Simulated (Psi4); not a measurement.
**SiCl2: geometry relaxation (part 1 of 3)**

SiCl2, SMILES Cl[Si]Cl, computed with TPSSh/def2-SVP, RKS, dispersion D3(BJ) (Psi4 1.11).

The geometry comes from this level: PBE0-D4/def2-TZVP.

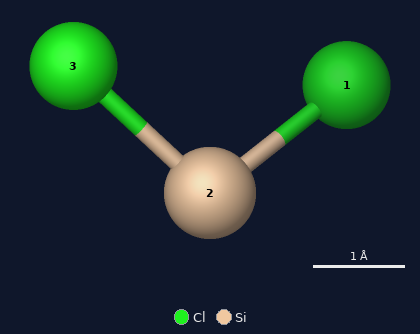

The input geometry (ball-and-stick view, seen at a tilt; atoms are numbered from 1 in the order of the input). Bond lengths as drawn: Cl–Si 2.08 Å.

Input (job.in):
```
memory 1600 mb

molecule mol {
  0 1
  Cl
  Si 1 r2
  Cl 2 r3 1 a3

  r2 = 2.077288
  r3 = 2.077363
  a3 = 101.28796
  units angstrom
}

set {
  basis def2-SVP
  geom_maxiter 60
}

E = optimize("tpssh-d3bj2b")
print_variables()
```

Run as:
```bash
psi4 -i job.in -o job.out -n 1
```

What the program printed:
```
Psi4 1.11 release

gradient() will perform analytic gradient computation.

   => Loading Basis Set <=

    Name: DEF2-SVP
    Role: ORBITAL
    Keyword: BASIS

   => TPSSH-D3(BJ): Empirical Dispersion <=

        s6 =       1.000000
        s8 =       2.238200
        a1 =       0.452900
        a2 =       4.655000

         ---------------------------------------------------------
                                   SCF
                              RKS Reference
                        1 Threads,   1525 MiB Core
         ---------------------------------------------------------

  ==> Geometry <==

    Molecular point group: cs
    Full point group: Cs

    Geometry (in Angstrom), charge = 0, multiplicity = 1:

       Center              X                  Y                   Z               Mass
    ------------   -----------------  -----------------  -----------------  -----------------
         CL          -0.727549902506     1.480633236086     0.000000000000    34.968852682000
         SI          -0.727549902506    -0.596654763914     0.000000000000    27.976926534650
         CL           1.309628198233    -1.003277955135     0.000000000000    34.968852682000

  Running in cs symmetry.

  Rotational constants: A =      0.48614  B =      0.09343  C =      0.07837 [cm^-1]
  Rotational constants: A =  14573.97017  B =   2800.85049  C =   2349.34865 [MHz]
  Nuclear repulsion =  168.862010286718430

  Charge       = 0
  Multiplicity = 1
  Electrons    = 48
  Nalpha       = 24
  Nbeta        = 24

  ==> Algorithm <==

  SCF Algorithm Type is DF.
  DIIS enabled.
  MOM disabled.
  Fractional occupation disabled.
  Guess Type is SAD.
  Energy threshold   = 1.00e-08
  Density threshold  = 1.00e-08
  Integral threshold = 1.00e-12

  ==> Primary Basis <==

  Basis Set: DEF2-SVP
    Blend: DEF2-SVP
    Number of shells: 24
    Number of basis functions: 54
    Number of Cartesian functions: 57
    Spherical Harmonics?: true
    Max angular momentum: 2

  ==> DFT Potential <==

   => LibXC <=

    Version 7.1.2

   => Composite Functional: TPSSH-D3BJ2B <=

    TPSSh-d3bj2b Hyb-GGA Exchange-Correlation Functional

    Deriv               =              1
    GGA                 =           TRUE
    Meta                =           TRUE

    Exchange Hybrid     =           TRUE
    MP2 Hybrid          =          FALSE

   => Exchange Functionals <=

    0.9000   Tao, Perdew, Staroverov & Scuseria

   => Exact (HF) Exchange <=

    0.1000               HF

   => Correlation Functionals <=

    1.0000   Tao, Perdew, Staroverov & Scuseria

   => LibXC Density Thresholds  <==

    XC_HYB_MGGA_XC_TPSSH:  1.00E-15

   => Molecular Quadrature <=

    Radial Scheme          =       TREUTLER
    Pruning Scheme         =           NONE
    Nuclear Scheme         =       TREUTLER

    Blocking Scheme        =         OCTREE
    BS radius alpha        =              1
    Pruning alpha          =              1
    Radial Points          =             75
    Spherical Points       =            302
    Total Points           =          62779
    Total Blocks           =            547
    Max Points             =            256
    Max Functions          =             52
    Weights Tolerance      =       1.00E-15

   => Loading Basis Set <=

    Name: (DEF2-SVP AUX)
    Role: JKFIT
    Keyword: DF_BASIS_SCF

  ==> Integral Setup <==

  DFHelper Memory: AOs need 0.010 GiB; user supplied 0.927 GiB.
  SCF_SUBTYPE=INCORE selected. In-core MEM_DF algorithm will be used.
  Using in-core AOs.

  ==> MemDFJK: Density-Fitted J/K Matrices <==

    J tasked:                   Yes
    K tasked:                   Yes
    wK tasked:                   No
    Memory [MiB]:               949
    Algorithm:                 Core
    Schwarz Cutoff:           1E-12
    Mask sparsity (%):       2.5377
    Fitting Condition:        1E-10

   => Auxiliary Basis Set <=

  Basis Set: (DEF2-SVP AUX)
    Blend: DEF2-UNIVERSAL-JKFIT
    Number of shells: 114
    Number of basis functions: 384
    Number of Cartesian functions: 465
    Spherical Harmonics?: true
    Max angular momentum: 4

  Cached 100.0% of DFT collocation blocks in 0.190 [GiB].

  Minimum eigenvalue in the overlap matrix is 2.3144145167E-02.
  Reciprocal condition number of the overlap matrix is 7.1576932533E-03.
    Using symmetric orthogonalization.

  ==> Pre-Iterations <==

  SCF Guess: Superposition of Atomic Densities via on-the-fly atomic UHF (no occupation information).

   -------------------------
    Irrep   Nso     Nmo
   -------------------------
     A'        39      39
     A"        15      15
   -------------------------
    Total      54      54
   -------------------------

  ==> Iterations <==

                           Total Energy        Delta E     RMS |[F,P]|

   @DF-RKS iter SAD: -1209.42823095851008   -1.20943e+03   0.00000e+00
   @DF-RKS iter   1: -1209.59383657131730   -1.65606e-01   5.81500e-03 DIIS/ADIIS
   @DF-RKS iter   2: -1209.59580100643711   -1.96444e-03   5.23009e-03 DIIS/ADIIS
   @DF-RKS iter   3: -1209.61910100264004   -2.33000e-02   1.36708e-03 DIIS/ADIIS
   @DF-RKS iter   4: -1209.62144649749143   -2.34549e-03   1.89066e-04 DIIS/ADIIS
   @DF-RKS iter   5: -1209.62148265782116   -3.61603e-05   1.95670e-05 DIIS
   @DF-RKS iter   6: -1209.62148308499718   -4.27176e-07   6.39165e-06 DIIS
   @DF-RKS iter   7: -1209.62148312382283   -3.88256e-08   6.04600e-07 DIIS
   @DF-RKS iter   8: -1209.62148312427166   -4.48836e-10   2.31358e-08 DIIS
   @DF-RKS iter   9: -1209.62148312427280   -1.13687e-12   6.45453e-09 DIIS
  Energy and wave function converged.

  ==> Post-Iterations <==

   Electrons on quadrature grid:
      Ntotal   =   47.9999972687 ; deviation = -2.731e-06

    Orbital Energies [Eh]
    ---------------------

    Doubly Occupied:

       1Ap  -101.360859     2Ap  -101.360838     3Ap   -66.054223
       4Ap    -9.389106     5Ap    -9.389092     6Ap    -7.140835
       7Ap    -7.140819     1App   -7.137145     2App   -7.137131
       8Ap    -7.134946     9Ap    -7.134923    10Ap    -5.291218
       3App   -3.644327    11Ap    -3.642139    12Ap    -3.638466
      13Ap    -0.828587    14Ap    -0.801775    15Ap    -0.494377
      16Ap    -0.397590    17Ap    -0.358315     4App   -0.356360
       5App   -0.325940    18Ap    -0.308370    19Ap    -0.261302

    Virtual:

       6App   -0.118867    20Ap    -0.002662    21Ap     0.013957
      22Ap     0.131956    23Ap     0.305701    24Ap     0.323679
       7App    0.349174     8App    0.358934    25Ap     0.376097
       9App    0.415035    26Ap     0.466647    27Ap     0.513756
      28Ap     0.589812    29Ap     0.655479    30Ap     0.730213
      31Ap     0.741900    10App    0.742005    11App    0.742398
      32Ap     0.744859    12App    0.791027    13App    0.800547
      33Ap     0.812542    34Ap     0.842771    14App    0.930753
      35Ap     0.945147    15App    0.967027    36Ap     0.991939
      37Ap     0.994372    38Ap     1.269082    39Ap     1.329465

    Final Occupation by Irrep:
             Ap   App
    DOCC [    19,    5 ]
    NA   [    19,    5 ]
    NB   [    19,    5 ]

  @DF-RKS Final Energy: -1209.62148312427280

   => Energetics <=

    Nuclear Repulsion Energy =            168.8620102867184301
    One-Electron Energy =               -2007.9283067064711759
    Two-Electron Energy =                 699.3605411565341683
    DFT Exchange-Correlation Energy =     -69.9116220733662459
    Empirical Dispersion Energy =          -0.0041057876879070
    VV10 Nonlocal Energy =                  0.0000000000000000
    Total Energy =                      -1209.6214831242727996

Computation Completed

Properties will be evaluated at   0.000000,   0.000000,   0.000000 [a0]

Properties computed using the SCF density matrix

 Multipole Moments:

 ------------------------------------------------------------------------------------
     Multipole            Electronic (a.u.)      Nuclear  (a.u.)        Total (a.u.)
 ------------------------------------------------------------------------------------

 L = 1.  Multiply by 2.5417464519 to convert [e a0] to [Debye]
 Dipole X            :          0.3086924           -0.5487153           -0.2400229
 Dipole Y            :          0.2533444           -0.4499947           -0.1966502
 Dipole Z            :          0.0000000            0.0000000            0.0000000
 Magnitude           :                                                    0.3102939

 ------------------------------------------------------------------------------------

	total time  =          6 seconds =       0.10 minutes

         ------------------------------------------------------------
                                   SCF GRAD
         ------------------------------------------------------------

  ==> Geometry <==

    Molecular point group: cs
    Full point group: Cs

    Geometry (in Angstrom), charge = 0, multiplicity = 1:

       Center              X                  Y                   Z               Mass
    ------------   -----------------  -----------------  -----------------  -----------------
         CL          -0.727549902506     1.480633236086     0.000000000000    34.968852682000
         SI          -0.727549902506    -0.596654763914     0.000000000000    27.976926534650
         CL           1.309628198233    -1.003277955135     0.000000000000    34.968852682000

  Nuclear repulsion =  168.862010286718430

  ==> Basis Set <==

  Basis Set: DEF2-SVP
    Blend: DEF2-SVP
    Number of shells: 24
    Number of basis functions: 54
    Number of Cartesian functions: 57
    Spherical Harmonics?: true
    Max angular momentum: 2

  ==> DFJKGrad: Density-Fitted SCF Gradients <==

    Gradient:                    1
    J tasked:                  Yes
    K tasked:                  Yes
    wK tasked:                  No
    Integrals threads:           1
    Memory [MiB]:             1144
    Schwarz Cutoff:          1E-12
    Fitting Condition:       1E-10

   => Auxiliary Basis Set <=

  Basis Set: (DEF2-SVP AUX)
    Blend: DEF2-UNIVERSAL-JKFIT
    Number of shells: 114
    Number of basis functions: 384
    Number of Cartesian functions: 465
    Spherical Harmonics?: true
    Max angular momentum: 4

   => Molecular Quadrature <=

    Radial Scheme          =       TREUTLER
    Pruning Scheme         =           NONE
    Nuclear Scheme         =       TREUTLER

    Blocking Scheme        =         OCTREE
    BS radius alpha        =              1
    Pruning alpha          =              1
    Radial Points          =             75
    Spherical Points       =            302
    Total Points           =          62779
    Total Blocks           =            547
    Max Points             =            256
    Max Functions          =             52
    Weights Tolerance      =       1.00E-15

  -Total Gradient:
     Atom            X                  Y                   Z
    ------   -----------------  -----------------  -----------------
       1        0.000420382145    -0.007909514800     0.000000000000
       2        0.007391051988     0.006084349999     0.000000000000
       3       -0.007651703285     0.001956014354     0.000000000000

	total time  =          1 seconds =       0.02 minutes

    			-----------------------------------------

    			 OPTKING 3.0: for geometry optimizations

    			        with contributions from

    			-----------------------------------------

	                            ===> Fragment 1 <==

	 Z (Atomic Numbers)          Masses                          Geom
	      17.000000            34.968853         -1.37487006  2.79799131  0.00000000
	      14.000000            27.976927         -1.37487006 -1.12751410  0.00000000
	      17.000000            34.968853          2.47483862 -1.89592056  0.00000000

	 - Coordinate -           - BOHR/RAD -       - ANG/DEG -
	 R(1,2)           =         3.925505           2.077288
	 R(2,3)           =         3.925647           2.077363
	 B(1,2,3)         =         1.767808         101.287960

	        --- Internal Coordinate Step in ANG or DEG, aJ/ANG or AJ/DEG ---
	-------------------------------------------------------------------------------
	           Coordinate      Previous         Force          Change          New
	           ----------      --------        ------          ------        ------
	               R(1,2)       2.07729        0.06552        0.01553       2.09282
	               R(2,3)       2.07736        0.06534        0.01549       2.09285
	             B(1,2,3)     101.28796        0.00011        0.32973     101.61769
	-------------------------------------------------------------------------------

	                                 ==> Convergence Check <==

	Measures of convergence in internal coordinates in au.

	Criteria marked as inactive (o), active & met (*), and active & unmet ( ).

	----------------------------------------------------------------------------------------------~
	   Step    Total Energy     Delta E     Max Force     RMS Force      Max Disp      RMS Disp   ~
	----------------------------------------------------------------------------------------------~
	  Convergence Criteria     1.00e-06 *    3.00e-04 *             o    1.20e-03 *             o~
	----------------------------------------------------------------------------------------------~
	     1   -1209.62148312   -1.21e+03      7.95e-03      6.54e-03 o    2.93e-02      2.42e-02 o  ~
	----------------------------------------------------------------------------------------------

Next Geometry in Ang
	Fragment 1 (Ang)

	   Cl  -0.7362381232   1.4939548541   0.0000000000
	   Si  -0.7302068508  -0.5988525895   0.0000000000
	   Cl   1.3209733672  -1.0144017476   0.0000000000

    Structure for next step:
    Molecular point group: cs
    Full point group: Cs

    Geometry (in Angstrom), charge = 0, multiplicity = 1:

    CL
    SI            1          r2
    CL            2          r3      1          a3

    a3        =  101.6176851797
    r2        =    2.0928161343
    r3        =    2.0928500638

gradient() will perform analytic gradient computation.

  ==> Geometry <==

    Molecular point group: cs
    Full point group: Cs

    Geometry (in Angstrom), charge = 0, multiplicity = 1:

       Center              X                  Y                   Z               Mass
    ------------   -----------------  -----------------  -----------------  -----------------
         CL          -0.732119827530     1.495914014008     0.000000000000    34.968852682000
         SI          -0.732119827530    -0.596902120283     0.000000000000    27.976926534650
         CL           1.317854304312    -1.018360834914     0.000000000000    34.968852682000

  Running in cs symmetry.

  Rotational constants: A =      0.48234  B =      0.09161  C =      0.07699 [cm^-1]
  Rotational constants: A =  14460.19616  B =   2746.54127  C =   2308.13806 [MHz]
  Nuclear repulsion =  167.499714777901488

  Charge       = 0
  Multiplicity = 1
  Electrons    = 48
  Nalpha       = 24
  Nbeta        = 24

  ==> Algorithm <==

  SCF Algorithm Type is DF.
  DIIS enabled.
  MOM disabled.
  Fractional occupation disabled.
  Guess Type is READ.
  Energy threshold   = 1.00e-08
  Density threshold  = 1.00e-08
  Integral threshold = 1.00e-12

   => Molecular Quadrature <=

    Radial Scheme          =       TREUTLER
    Pruning Scheme         =           NONE
    Nuclear Scheme         =       TREUTLER

    Blocking Scheme        =         OCTREE
    BS radius alpha        =              1
    Pruning alpha          =              1
    Radial Points          =             75
    Spherical Points       =            302
    Total Points           =          62779
    Total Blocks           =            546
    Max Points             =            256
    Max Functions          =             52
    Weights Tolerance      =       1.00E-15

   => Loading Basis Set <=

    Name: DEF2-SVP
    Role: ORBITAL
    Keyword: BASIS

  Reading orbitals from file scr/job.mol.913948.180.npy, no projection.

   => Auxiliary Basis Set <=

  Basis Set: (DEF2-SVP AUX)
    Blend: DEF2-UNIVERSAL-JKFIT
    Number of shells: 114
    Number of basis functions: 384
    Number of Cartesian functions: 465
    Spherical Harmonics?: true
    Max angular momentum: 4

  Cached 100.0% of DFT collocation blocks in 0.190 [GiB].

  Minimum eigenvalue in the overlap matrix is 2.3705180835E-02.
  Reciprocal condition number of the overlap matrix is 7.3807347323E-03.
    Using symmetric orthogonalization.

  ==> Pre-Iterations <==

  SCF Guess: Orbitals guess was supplied from a previous computation.

   -------------------------------------------------------
    Irrep   Nso     Nmo     Nalpha   Nbeta   Ndocc  Nsocc
   -------------------------------------------------------
     A'        39      39      19      19      19       0
     A"        15      15       5       5       5       0
   -------------------------------------------------------
    Total      54      54      24      24      24       0
   -------------------------------------------------------

  ==> Iterations <==

                           Total Energy        Delta E     RMS |[F,P]|

   @DF-RKS iter   0: -1209.61226897056576   -1.20961e+03   1.09849e-03
   @DF-RKS iter   1: -1209.62175732218611   -9.48835e-03   1.45719e-04 DIIS/ADIIS
   @DF-RKS iter   2: -1209.62176183565657   -4.51347e-06   1.43049e-04 DIIS/ADIIS
   @DF-RKS iter   3: -1209.62178353620948   -2.17006e-05   2.66827e-05 DIIS
   @DF-RKS iter   4: -1209.62178427901404   -7.42805e-07   6.03269e-06 DIIS
   @DF-RKS iter   5: -1209.62178432612995   -4.71159e-08   3.50071e-07 DIIS
   @DF-RKS iter   6: -1209.62178432626661   -1.36652e-10   9.47741e-08 DIIS
   @DF-RKS iter   7: -1209.62178432627411   -7.50333e-12   2.60818e-08 DIIS
   @DF-RKS iter   8: -1209.62178432627570   -1.59162e-12   1.39762e-08 DIIS
   @DF-RKS iter   9: -1209.62178432627525    4.54747e-13   4.93019e-10 DIIS
  Energy and wave function converged.

  ==> Post-Iterations <==

   Electrons on quadrature grid:
      Ntotal   =   47.9999963730 ; deviation = -3.627e-06
```

Timing: the Psi4 run behind this (3 atoms in its input) took 19 s of wall time on one thread of Intel Xeon Platinum 8259CL (Skylake/Cascade Lake). The host was shared, so the time is rough.
